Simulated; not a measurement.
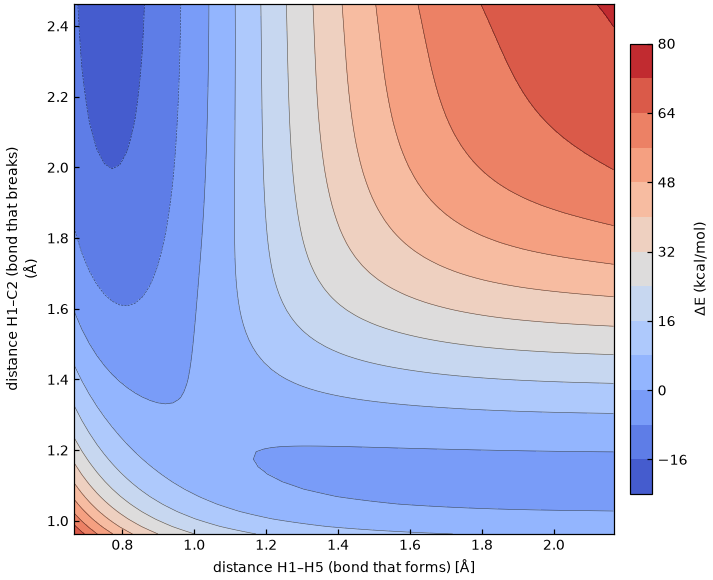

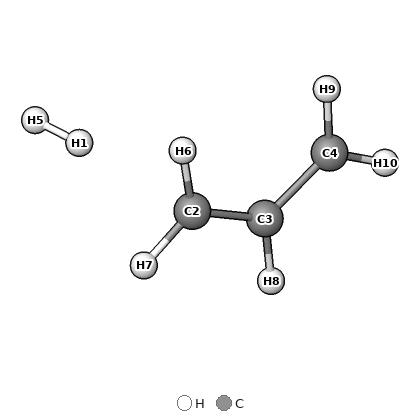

Energy landscape of the reacting system C₃H₇ (fragments C₃H₆ + H where the first distance is long, H₂ + C₃H₅ where the second is long), spin multiplicity 2. 
- First axis: distance H1–H5 (bond that forms). Second axis: distance H1–C2 (bond that breaks).
- Relaxed at each point: all other coordinates.
- The grid has 7 × 7 points.
- Points are written as (first, second).
- All energies are given in kcal/mol relative to a guessed transition structure relaxed with its forming and breaking bonds held.
- In part of the range the unrestricted reference is strongly spin-contaminated.
- Computed with UKS r2SCAN0-D4/def2-SVP.

Drawn: filled contours. Between grid points the surface is interpolated. The second picture is the structure at the lowest point.

What does the map say about the system?

The lowest grid point is at (0.826 Å, 2.463 Å), −18 kcal/mol from a guessed transition structure relaxed with its forming and breaking bonds held. It lies in a valley that leaves the map towards separated partners. The highest grid point, (2.166 Å, 2.463 Å), lies 91 kcal/mol above the lowest. On the interpolated surface the lowest path from the side where the first distance is long, (2.166 Å, 1.123 Å), to the side where the second distance is long, about (0.77 Å, 2.46 Å), has its top at about (1.04 Å, 1.26 Å), about 3.3 kcal/mol above the start and 20 kcal/mol above the end.

Time for the 49 points that were run: 66 min on 1 thread of Arm Neoverse N1 (shared host).
